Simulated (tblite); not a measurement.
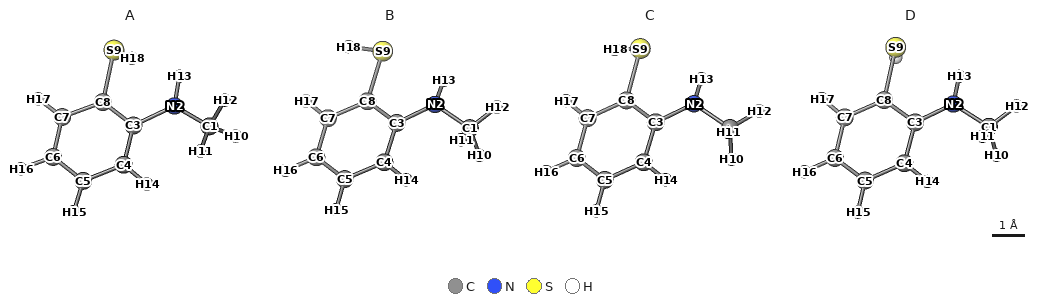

4 geometries from one relaxation of C$_{7}$H$_{9}$NS, in shuffled order. The picture is a ball-and-stick view, seen at a tilt.

All numbers below come from GFN2-xTB geometry optimisation, gas phase in tblite 0.8.0. 

Question: Order the frames from highest to lowest energy.

Answer: A, D, C, B. They are steps 0, 70, 88, 138, at +13.0 kcal/mol, +1.58 kcal/mol, +1.03 kcal/mol relative to the last. After 138 geometry steps the energy has fallen by 13.0 kcal/mol. The atom that moves furthest after the best rigid fit is H18 (1.47 Å). By element the largest moves are H 1.47 Å, S 0.30 Å, C 0.26 Å, N 0.19 Å. Among the contacts that change: S9–H18 1.427 → 1.330 Å, N2–C3 1.439 → 1.372 Å, C1–H12 1.135 → 1.088 Å, C3–C4 1.367 → 1.396 Å. Bond angles that change, for instance: C8–S9–H18 104.0° → 95.5°, H10–C1–H12 103.0° → 108.7°, H10–C1–H11 114.1° → 108.7°. Groups turn about C8–S9 by about 90°. Cost: 0.99 s on 1 thread of Intel(R) Xeon(R) Platinum 8488C (shared host).
